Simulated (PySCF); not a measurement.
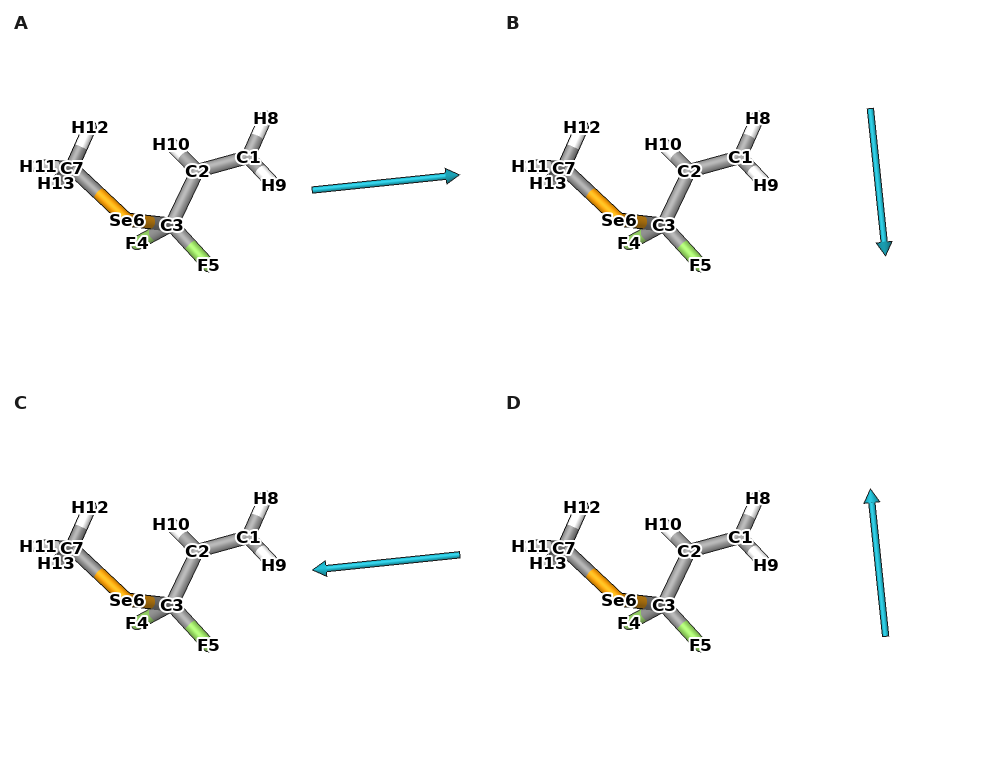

The same molecule four times, each with an arrow. The geometry was computed by an optimisation with GFN2-xTB. No frequency run is at hand to confirm it as a minimum. Level of theory: B3LYP/def2-SVPD, gas phase (PySCF 2.14.0).

Which arrow points along the dipole moment, from the negative to the positive end?

Answer. D. The dipole moment is 2.78 D; it points from the side of F5 to the side of H12 (the outermost atoms at the two ends).

The geometry is semi-empirical. Around Se such bond lengths and angles can be off by a tenth of an ångström or more and by several degrees, and values that hang on the shape move with them.

Time and hardware: the TDDFT B3LYP/def2-SVPD run behind this (13 atoms in its input) took 47 s (wall time) on one thread of Arm Neoverse V1, with a peak memory of 0.85 GiB. The host was shared, so the time is rough.
